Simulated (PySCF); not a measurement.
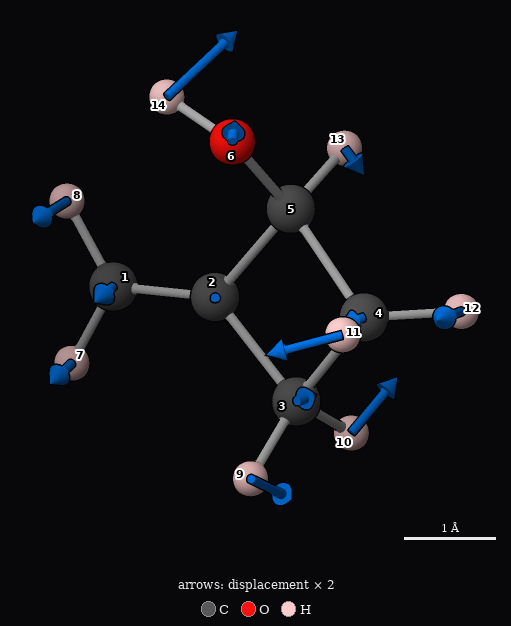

A relaxation of C5H8O. The starting structure is drawn; blue arrows show the displacements, magnified 2 times. The two geometries are superimposed by the best rigid fit.

The picture is a ball-and-stick view, seen at a tilt.

The start comes from GFN2-xTB.

Level of theory: PySCF 2.14.0, density-fitted response routines, PBE0-D3(BJ)/def2-SVP geometry optimisation, gas phase. 

### Atoms of which element are displaced furthest, and by how much?

Hydrogen: up to 0.60 Å, against 0.22 Å for carbon.

### What happened in the run?

H14 moves most after the best rigid fit: 0.60 Å. Largest moves by element: H 0.60 Å, C 0.22 Å, O 0.19 Å. Near-neighbour distances that change, for instance: C1–H7 1.077 → 1.094 Å, C5–O6 1.405 → 1.390 Å, C3–H10 1.089 → 1.103 Å, C1–C2 1.316 → 1.328 Å. Bond angles that change, for instance: C4–C5–H13 113.1° → 109.4°, C2–C5–O6 117.7° → 120.5°, C2–C5–H13 112.2° → 109.6°. Groups turn about C5–O6 by about 25°. Over 8 geometry steps the energy falls by 0.079 eV. The largest force component goes from 0.57 to 0.02 eV/Å.

Timing: the PBE0-D3(BJ)/def2-SVP geometry optimisation behind this (14 atoms in its input) took 73 s (wall time) on one thread (processor not recorded).
